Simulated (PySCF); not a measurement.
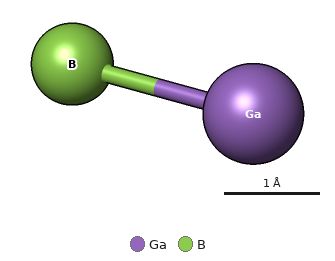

*The structure (ball-and-stick view, seen at a tilt). Sticks mark near contacts.*

Single-point calculation of GaB

System: GaB, multiplicity 3.
Method: UHF/def2-svpd (PySCF 2.14.0).

The run did not end well.

**Input file**
```python
from pyscf import gto, scf

mol = gto.M(
    atom='Ga 0 0 0; B 0 0 2.262',
    basis='def2-svpd',
    charge=0,
    spin=2,
    symmetry=True,
    verbose=4,
)
mf = scf.UHF(mol)
mf.kernel()
mf.dip_moment()
print('orbital energies (hartree):', [e[max(0, n-3):n+3].round(4) for e, n in zip(mf.mo_energy, mol.nelec)])
```

Machine: 1 CPU thread, shared host.

Run as:
```bash
OMP_NUM_THREADS=1 python input.py
```

**The program's output**
```
PySCF version 2.14.0

[INPUT] verbose = 4
[INPUT] num. atoms = 2
[INPUT] num. electrons = 36
[INPUT] charge = 0
[INPUT] spin (= nelec alpha-beta = 2S) = 2
[INPUT] symmetry True subgroup None
[INPUT] Mole.unit = angstrom
[INPUT] Symbol           X                Y                Z      unit          X                Y                Z       unit  Magmom
[INPUT]  1 Ga     0.000000000000   0.000000000000   0.000000000000 AA    0.000000000000   0.000000000000   0.000000000000 Bohr   0.0
[INPUT]  2 B      0.000000000000   0.000000000000   2.262000000000 AA    0.000000000000   0.000000000000   4.274560493766 Bohr   0.0

nuclear repulsion = 36.2610378835544
point group symmetry = Coov
symmetry origin: [0.         0.         0.59368896]
symmetry axis x: [1. 0. 0.]
symmetry axis y: [0. 1. 0.]
symmetry axis z: [0. 0. 1.]
num. orbitals of irrep A1 = 22
num. orbitals of irrep E1x = 12
num. orbitals of irrep E1y = 12
num. orbitals of irrep E2x = 6
num. orbitals of irrep E2y = 6
number of shells = 22
number of NR pGTOs = 110
number of NR cGTOs = 58
basis = def2-svpd
ecp = {}

******** <class 'pyscf.scf.uhf_symm.SymAdaptedUHF'> ********
method = SymAdaptedUHF
initial guess = minao
damping factor = 0
level_shift factor = 0
DIIS = <class 'pyscf.scf.diis.CDIIS'>
diis_start_cycle = 1
diis_space = 8
diis_damp = 0
SCF conv_tol = 1e-09
SCF conv_tol_grad = None
SCF max_cycles = 50
direct_scf = True
direct_scf_tol = 1e-13
number electrons alpha = 19  beta = 17
Freeze 0 electrons in irreps []
    36 free electrons in irreps A1 E1x E1y E2x E2y
Set gradient conv threshold to 3.16228e-05
init E= -1946.82836090736
alpha HOMO (E1x) = -0.038046618772301  LUMO (A1) = -0.0291590914737427
beta  HOMO (A1) = -0.321242267600248  LUMO (E1x) = -0.038046618772301

WARN: HOMO -0.038046618772301 >= LUMO -0.038046618772301

WARN: alpha-E1x HOMO -0.038046618772301 > system LUMO -0.038046618772301

WARN: alpha-E1y HOMO -0.038046618772301 > system LUMO -0.038046618772301

WARN: beta-E1x LUMO -0.038046618772301 < system HOMO -0.038046618772301

WARN: beta-E1y LUMO -0.038046618772301 < system HOMO -0.038046618772301

cycle= 1 E= -1947.46007974864  delta_E= -0.632  |g|= 0.124  |ddm|= 1.05
alpha HOMO (E1x) = -0.282224844970506  LUMO (A1) = -0.0587171360296832
beta  HOMO (A1) = -0.374017597396949  LUMO (A1) = -0.038000346256637
  HOMO = -0.282224844971  LUMO = -0.0587171360297  gap/eV = 6.08195
cycle= 2 E= -1947.48280931693  delta_E= -0.0227  |g|= 0.0716  |ddm|= 0.394
alpha HOMO (E1x) = -0.264802954137472  LUMO (A1) = -0.0294447413668686
beta  HOMO (A1) = -0.356345252790415  LUMO (A1) = -0.0128777274982506
  HOMO = -0.264802954137  LUMO = -0.0294447413669  gap/eV = 6.40442
cycle= 3 E= -1947.48878962427  delta_E= -0.00598  |g|= 0.0297  |ddm|= 0.148
alpha HOMO (E1x) = -0.271000064661962  LUMO (A1) = -0.0172967271498461
beta  HOMO (A1) = -0.347716136333564  LUMO (A1) = -0.00430018500777019
  HOMO = -0.271000064662  LUMO = -0.0172967271498  gap/eV = 6.90362
cycle= 4 E= -1947.49343559184  delta_E= -0.00465  |g|= 0.0194  |ddm|= 0.155
alpha HOMO (E1x) = -0.275730260716726  LUMO (A1) = -0.0140467350883267
beta  HOMO (A1) = -0.347055637021137  LUMO (A1) = -0.000185938664124308
  HOMO = -0.275730260717  LUMO = -0.0140467350883  gap/eV = 7.12077
cycle= 5 E= -1947.49630011288  delta_E= -0.00286  |g|= 0.0143  |ddm|= 0.124
alpha HOMO (E1x) = -0.277773537748776  LUMO (A1) = -0.0128668965739585
beta  HOMO (A1) = -0.345480372587047  LUMO (A1) = 0.00290628745683197
  HOMO = -0.277773537749  LUMO = -0.012866896574  gap/eV = 7.20848
cycle= 6 E= -1947.49766275913  delta_E= -0.00136  |g|= 0.013  |ddm|= 0.067
alpha HOMO (E1x) = -0.277641046878305  LUMO (A1) = -0.0119073557067564
beta  HOMO (A1) = -0.343950676475261  LUMO (A1) = 0.00552359817269865
  HOMO = -0.277641046878  LUMO = -0.0119073557068  gap/eV = 7.23098
cycle= 7 E= -1947.49845254872  delta_E= -0.00079  |g|= 0.013  |ddm|= 0.0389
alpha HOMO (E1x) = -0.277632829158331  LUMO (A1) = -0.0119000121945558
beta  HOMO (A1) = -0.344099406338145  LUMO (A1) = 0.00542999666091237
  HOMO = -0.277632829158  LUMO = -0.0119000121946  gap/eV = 7.23096
cycle= 8 E= -1947.49838283905  delta_E= 6.97e-05  |g|= 0.0129  |ddm|= 0.00314
alpha HOMO (E1x) = -0.276689934381035  LUMO (A1) = -0.00741703233863555
beta  HOMO (A1) = -0.355815157696642  LUMO (A1) = 0.00402127982825817
  HOMO = -0.276689934381  LUMO = -0.00741703233864  gap/eV = 7.32729
cycle= 9 E= -1947.49469456085  delta_E= 0.00369  |g|= 0.0101  |ddm|= 0.209
alpha HOMO (E1x) = -0.276272434131841  LUMO (A1) = -0.00595127987905331
beta  HOMO (A1) = -0.351214525328586  LUMO (A1) = -0.00158993024325271
  HOMO = -0.276272434132  LUMO = -0.00595127987905  gap/eV = 7.35581
cycle= 10 E= -1947.49416930577  delta_E= 0.000525  |g|= 0.00795  |ddm|= 0.0657
alpha HOMO (E1x) = -0.275433857640152  LUMO (A1) = 0.00497875999683162
beta  HOMO (A1) = -0.371762770874965  LUMO (A1) = 0.00534095189035844
  HOMO = -0.27543385764  LUMO = 0.00497875999683  gap/eV = 7.63042
cycle= 11 E= -1947.49243792949  delta_E= 0.00173  |g|= 0.00928  |ddm|= 0.219
alpha HOMO (E1x) = -0.274921106024353  LUMO (A1) = 0.00742967015148688
beta  HOMO (A1) = -0.375596395367925  LUMO (A1) = 0.0068963422298074
  HOMO = -0.274921106024  LUMO = 0.00689634222981  gap/eV = 7.66864
cycle= 12 E= -1947.49205174549  delta_E= 0.000386  |g|= 0.0105  |ddm|= 0.0484
alpha HOMO (E1x) = -0.275522645528914  LUMO (A1) = 0.00170896409463595
beta  HOMO (A1) = -0.363579112646491  LUMO (A1) = 0.00211314107136484
  HOMO = -0.275522645529  LUMO = 0.00170896409464  gap/eV = 7.54386
cycle= 13 E= -1947.49300438842  delta_E= -0.000953  |g|= 0.00729  |ddm|= 0.118
alpha HOMO (E1x) = -0.276035191231553  LUMO (A1) = 0.0017282458771084
beta  HOMO (A1) = -0.364007021026877  LUMO (A1) = 0.00431780724211261
  HOMO = -0.276035191232  LUMO = 0.00172824587711  gap/eV = 7.55833
cycle= 14 E= -1947.4931257943  delta_E= -0.000121  |g|= 0.00762  |ddm|= 0.0213
alpha HOMO (E1x) = -0.277850503771831  LUMO (A1) = -0.00135783079549556
beta  HOMO (A1) = -0.356843108916108  LUMO (A1) = 0.00468725705259176
  HOMO = -0.277850503772  LUMO = -0.0013578307955  gap/eV = 7.52375
cycle= 15 E= -1947.49410259196  delta_E= -0.000977  |g|= 0.00815  |ddm|= 0.121
alpha HOMO (E1x) = -0.277204887667601  LUMO (A1) = -0.000920914704758413
beta  HOMO (A1) = -0.357847048647999  LUMO (A1) = 0.00185791786553535
  HOMO = -0.277204887668  LUMO = -0.000920914704758  gap/eV = 7.51807
cycle= 16 E= -1947.49365412462  delta_E= 0.000448  |g|= 0.00682  |ddm|= 0.0587
alpha HOMO (E1x) = -0.275957320075867  LUMO (A1) = 0.00287742218526477
beta  HOMO (A1) = -0.363289703154101  LUMO (A1) = 0.00213875300860167
  HOMO = -0.275957320076  LUMO = 0.0021387530086  gap/eV = 7.56738
cycle= 17 E= -1947.49294362382  delta_E= 0.000711  |g|= 0.00642  |ddm|= 0.104
alpha HOMO (E1x) = -0.274318384087364  LUMO (A1) = 0.00564990823375311
beta  HOMO (A1) = -0.368283104446973  LUMO (A1) = 0.0018821517858143
  HOMO = -0.274318384087  LUMO = 0.00188215178581  gap/eV = 7.51580
cycle= 18 E= -1947.49231890078  delta_E= 0.000625  |g|= 0.00687  |ddm|= 0.098
alpha HOMO (E1x) = -0.274499494894796  LUMO (A1) = 0.0046234089707955
beta  HOMO (A1) = -0.366838963949279  LUMO (A1) = 0.00135593193065198
  HOMO = -0.274499494895  LUMO = 0.00135593193065  gap/eV = 7.50641
cycle= 19 E= -1947.49244515337  delta_E= -0.000126  |g|= 0.00649  |ddm|= 0.0166
alpha HOMO (E1x) = -0.274547145801071  LUMO (A1) = 0.00412108876152661
beta  HOMO (A1) = -0.365854686185666  LUMO (A1) = 0.00100836686312666
  HOMO = -0.274547145801  LUMO = 0.00100836686313  gap/eV = 7.49825
cycle= 20 E= -1947.49252163317  delta_E= -7.65e-05  |g|= 0.00622  |ddm|= 0.00993
alpha HOMO (E1x) = -0.274935694131717  LUMO (A1) = 0.00133185150168069
beta  HOMO (A1) = -0.36072109123397  LUMO (A1) = 0.000399074912042163
  HOMO = -0.274935694132  LUMO = 0.000399074912042  gap/eV = 7.49224
cycle= 21 E= -1947.49301139271  delta_E= -0.00049  |g|= 0.00542  |ddm|= 0.0697
alpha HOMO (E1x) = -0.273923297629664  LUMO (A1) = 0.00631365590214461
beta  HOMO (A1) = -0.368903791962547  LUMO (A1) = 0.00182872285282398
  HOMO = -0.27392329763  LUMO = 0.00182872285282  gap/eV = 7.50359
cycle= 22 E= -1947.49220857252  delta_E= 0.000803  |g|= 0.00688  |ddm|= 0.113
alpha HOMO (E1x) = -0.274764235762727  LUMO (A1) = 0.0023887611313298
beta  HOMO (A1) = -0.361417874083462  LUMO (A1) = 1.42507672538095e-05
  HOMO = -0.274764235763  LUMO = 1.42507672538e-05  gap/eV = 7.47710
cycle= 23 E= -1947.49286292833  delta_E= -0.000654  |g|= 0.0053  |ddm|= 0.0893
alpha HOMO (E1x) = -0.274117642535949  LUMO (A1) = 0.00468751223869202
beta  HOMO (A1) = -0.365491985111567  LUMO (A1) = 0.000619577840557106
  HOMO = -0.274117642536  LUMO = 0.000619577840557  gap/eV = 7.47598
cycle= 24 E= -1947.49247554798  delta_E= 0.000387  |g|= 0.00595  |ddm|= 0.0561
alpha HOMO (E1x) = -0.279444049298373  LUMO (A1) = -0.0045778017274154
beta  HOMO (A1) = -0.35798997637311  LUMO (A1) = 0.0111509308425171
  HOMO = -0.279444049298  LUMO = -0.00457780172742  gap/eV = 7.47949
cycle= 25 E= -1947.4956390235  delta_E= -0.00316  |g|= 0.0115  |ddm|= 0.369
alpha HOMO (E1x) = -0.279295172501339  LUMO (A1) = -0.00347152447597576
beta  HOMO (A1) = -0.359427367085  LUMO (A1) = 0.00980601325454256
  HOMO = -0.279295172501  LUMO = -0.00347152447598  gap/eV = 7.50554
cycle= 26 E= -1947.49485192754  delta_E= 0.000787  |g|= 0.0105  |ddm|= 0.0596
alpha HOMO (E1x) = -0.277661208168972  LUMO (A1) = -0.00139632415039825
beta  HOMO (A1) = -0.359082420375712  LUMO (A1) = 0.00550606219218741
  HOMO = -0.277661208169  LUMO = -0.0013963241504  gap/eV = 7.51755
cycle= 27 E= -1947.49393194393  delta_E= 0.00092  |g|= 0.00784  |ddm|= 0.098
alpha HOMO (E1x) = -0.277818803775535  LUMO (A1) = -0.00159697585073681
beta  HOMO (A1) = -0.35906594827082  LUMO (A1) = 0.00589693910611366
  HOMO = -0.277818803776  LUMO = -0.00159697585074  gap/eV = 7.51638
cycle= 28 E= -1947.49400466022  delta_E= -7.27e-05  |g|= 0.00806  |ddm|= 0.00897
alpha HOMO (E1x) = -0.277369152742699  LUMO (A1) = -0.00109917920517821
beta  HOMO (A1) = -0.359219914766898  LUMO (A1) = 0.00493250723675231
  HOMO = -0.277369152743  LUMO = -0.00109917920518  gap/eV = 7.51769
cycle= 29 E= -1947.4937993913  delta_E= 0.000205  |g|= 0.00744  |ddm|= 0.025
alpha HOMO (E1x) = -0.277800595709765  LUMO (A1) = -0.00167504571923827
beta  HOMO (A1) = -0.358820341931871  LUMO (A1) = 0.00578542567566709
  HOMO = -0.27780059571  LUMO = -0.00167504571924  gap/eV = 7.51376
cycle= 30 E= -1947.4939962765  delta_E= -0.000197  |g|= 0.00795  |ddm|= 0.0251
alpha HOMO (E1x) = -0.278021767790579  LUMO (A1) = -0.00198560792974467
beta  HOMO (A1) = -0.358960531986853  LUMO (A1) = 0.00637684145913076
  HOMO = -0.278021767791  LUMO = -0.00198560792974  gap/eV = 7.51133
cycle= 31 E= -1947.49409864018  delta_E= -0.000102  |g|= 0.00829  |ddm|= 0.0124
alpha HOMO (E1x) = -0.275944435991572  LUMO (A1) = 0.00136240512220409
beta  HOMO (A1) = -0.362588020308878  LUMO (A1) = 0.00269258114505222
  HOMO = -0.275944435992  LUMO = 0.0013624051222  gap/eV = 7.54590
cycle= 32 E= -1947.49304969058  delta_E= 0.00105  |g|= 0.00657  |ddm|= 0.141
alpha HOMO (E1x) = -0.273673220895351  LUMO (A1) = 0.0097170281642196
beta  HOMO (A1) = -0.375252442577303  LUMO (A1) = 0.00549405934329927
  HOMO = -0.273673220895  LUMO = 0.0054940593433  gap/eV = 7.59653
cycle= 33 E= -1947.4917400095  delta_E= 0.00131  |g|= 0.00933  |ddm|= 0.175
alpha HOMO (E1x) = -0.277863035717927  LUMO (A1) = -0.00201642470958063
beta  HOMO (A1) = -0.358356574651937  LUMO (A1) = 0.00539354105648826
  HOMO = -0.277863035718  LUMO = -0.00201642470958  gap/eV = 7.50617
cycle= 34 E= -1947.49405346454  delta_E= -0.00231  |g|= 0.00796  |ddm|= 0.308
alpha HOMO (E1x) = -0.277776610106725  LUMO (A1) = -0.00181274837582102
beta  HOMO (A1) = -0.358530160347688  LUMO (A1) = 0.00519364649380316
  HOMO = -0.277776610107  LUMO = -0.00181274837582  gap/eV = 7.50936
cycle= 35 E= -1947.49398233753  delta_E= 7.11e-05  |g|= 0.00784  |ddm|= 0.00777
alpha HOMO (E1x) = -0.277714084686997  LUMO (A1) = -0.001610287519211
beta  HOMO (A1) = -0.358874144928029  LUMO (A1) = 0.00513045485976793
  HOMO = -0.277714084687  LUMO = -0.00161028751921  gap/eV = 7.51317
cycle= 36 E= -1947.49391983324  delta_E= 6.25e-05  |g|= 0.00778  |ddm|= 0.00669
alpha HOMO (E1x) = -0.27753932571792  LUMO (A1) = -0.00129083693827559
beta  HOMO (A1) = -0.35889851061065  LUMO (A1) = 0.00484264046328908
  HOMO = -0.277539325718  LUMO = -0.00129083693828  gap/eV = 7.51710
cycle= 37 E= -1947.49384034868  delta_E= 7.95e-05  |g|= 0.00757  |ddm|= 0.0107
alpha HOMO (E1x) = -0.277536525182056  LUMO (A1) = -0.000849142082559595
beta  HOMO (A1) = -0.358718835827112  LUMO (A1) = 0.00491226933380817
  HOMO = -0.277536525182  LUMO = -0.00084914208256  gap/eV = 7.52905
cycle= 38 E= -1947.49378250437  delta_E= 5.78e-05  |g|= 0.00773  |ddm|= 0.00844
alpha HOMO (E1x) = -0.276970051323798  LUMO (A1) = -4.67192728947907e-07
beta  HOMO (A1) = -0.360389478220579  LUMO (A1) = 0.00418259402411891
  HOMO = -0.276970051324  LUMO = -4.67192728948e-07  gap/eV = 7.53673
cycle= 39 E= -1947.49350970165  delta_E= 0.000273  |g|= 0.00716  |ddm|= 0.0381
alpha HOMO (E1x) = -0.276521344848299  LUMO (A1) = 0.000160139854042729
beta  HOMO (A1) = -0.360077795166265  LUMO (A1) = 0.0030289029025079
  HOMO = -0.276521344848  LUMO = 0.000160139854043  gap/eV = 7.52889
cycle= 40 E= -1947.49338336589  delta_E= 0.000126  |g|= 0.00667  |ddm|= 0.0205
alpha HOMO (E1x) = -0.277585780886231  LUMO (A1) = -0.00170364597235295
beta  HOMO (A1) = -0.35795567627161  LUMO (A1) = 0.00481684195734111
  HOMO = -0.277585780886  LUMO = -0.00170364597235  gap/eV = 7.50714
cycle= 41 E= -1947.49391805873  delta_E= -0.000535  |g|= 0.00775  |ddm|= 0.0713
alpha HOMO (E1x) = -0.27390757522643  LUMO (A1) = 0.0106874383001769
beta  HOMO (A1) = -0.377893886000134  LUMO (A1) = 0.00625638823343699
  HOMO = -0.273907575226  LUMO = 0.00625638823344  gap/eV = 7.62365
cycle= 42 E= -1947.49145123834  delta_E= 0.00247  |g|= 0.0106  |ddm|= 0.318
alpha HOMO (E1x) = -0.276616257044846  LUMO (A1) = -0.000676278436472888
beta  HOMO (A1) = -0.358804794045751  LUMO (A1) = 0.00258100202086675
  HOMO = -0.276616257045  LUMO = -0.000676278436473  gap/eV = 7.50871
cycle= 43 E= -1947.49354632535  delta_E= -0.0021  |g|= 0.00653  |ddm|= 0.267
alpha HOMO (E1x) = -0.276589435863109  LUMO (A1) = -0.00033030656794697
beta  HOMO (A1) = -0.359357938864176  LUMO (A1) = 0.00266236644838092
  HOMO = -0.276589435863  LUMO = -0.000330306567947  gap/eV = 7.51739
cycle= 44 E= -1947.4934766419  delta_E= 6.97e-05  |g|= 0.00656  |ddm|= 0.0085
alpha HOMO (E1x) = -0.276560560064254  LUMO (A1) = -0.000340008150150339
beta  HOMO (A1) = -0.35982749225816  LUMO (A1) = 0.00256532928285713
  HOMO = -0.276560560064  LUMO = -0.00034000815015  gap/eV = 7.51634
cycle= 45 E= -1947.4934405033  delta_E= 3.61e-05  |g|= 0.0066  |ddm|= 0.00513
alpha HOMO (E1x) = -0.276457447154711  LUMO (A1) = -8.41924185595033e-05
beta  HOMO (A1) = -0.359685097377359  LUMO (A1) = 0.00247691329032618
  HOMO = -0.276457447155  LUMO = -8.41924185595e-05  gap/eV = 7.52050
cycle= 46 E= -1947.493407962  delta_E= 3.25e-05  |g|= 0.00647  |ddm|= 0.00783
alpha HOMO (E1x) = -0.276414172840076  LUMO (A1) = -0.000142450742477873
beta  HOMO (A1) = -0.359601271466087  LUMO (A1) = 0.00232741661120128
  HOMO = -0.27641417284  LUMO = -0.000142450742478  gap/eV = 7.51774
cycle= 47 E= -1947.49340098951  delta_E= 6.97e-06  |g|= 0.00638  |ddm|= 0.00212
alpha HOMO (E1x) = -0.276416639972805  LUMO (A1) = -2.02316659025925e-05
beta  HOMO (A1) = -0.359884612635346  LUMO (A1) = 0.0024839056695658
  HOMO = -0.276416639973  LUMO = -2.02316659026e-05  gap/eV = 7.52113
cycle= 48 E= -1947.49338324022  delta_E= 1.77e-05  |g|= 0.00645  |ddm|= 0.00242
alpha HOMO (E1x) = -0.276474286038345  LUMO (A1) = -0.00116023965921475
beta  HOMO (A1) = -0.357560456112487  LUMO (A1) = 0.00192856084619342
  HOMO = -0.276474286038  LUMO = -0.00116023965921  gap/eV = 7.49168
cycle= 49 E= -1947.49359947253  delta_E= -0.000216  |g|= 0.00625  |ddm|= 0.0267
alpha HOMO (E1x) = -0.276286728512873  LUMO (A1) = -0.000890449378037506
beta  HOMO (A1) = -0.358003477885459  LUMO (A1) = 0.00174114649451695
  HOMO = -0.276286728513  LUMO = -0.000890449378038  gap/eV = 7.49391
cycle= 50 E= -1947.49351864686  delta_E= 8.08e-05  |g|= 0.00611  |ddm|= 0.0116
```

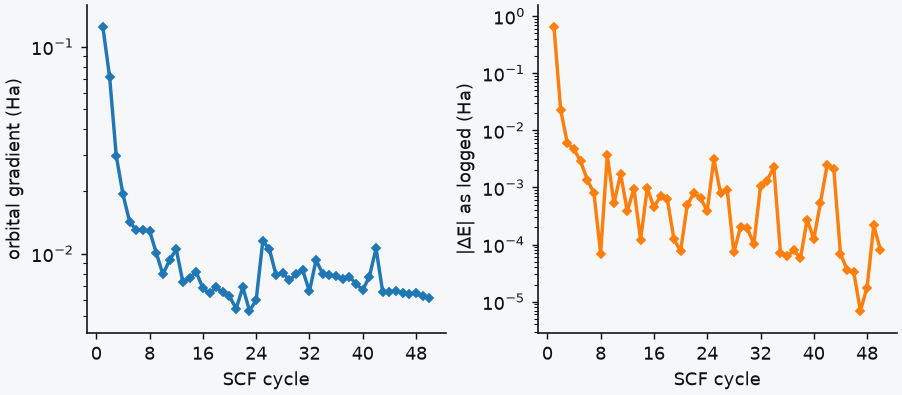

*Convergence of the self-consistent field: orbital gradient and size of the energy change against the SCF cycle.*

The residual stalls near 7 × 10⁻³ and no longer falls.

```
SCF not converged.
SCF energy = -1947.49351864686 after 50 cycles  <S^2> = 2.0983015  2S+1 = 3.0648338
Dipole moment(X, Y, Z, Debye):  0.00000,  0.00000, -2.72656
orbital energies (hartree): [array([-0.3969, -0.2763, -0.2763, -0.0009,  0.0361,  0.0361]), array([-1.225 , -0.4972, -0.358 ,  0.0017,  0.0271,  0.0271])]
```

**Outcome**

```csv
quantity,value
outcome,not converged
SCF energy,−1947.493519 hartree
⟨S²⟩,2.098
dipole moment,2.73 D
wall time,2 s
```

**What went wrong**

The run did not converge. Its last values are not results. The SCF reached its limit of 50 cycles.

Hardware: one thread of Arm Neoverse V1. The machine was shared with other jobs.
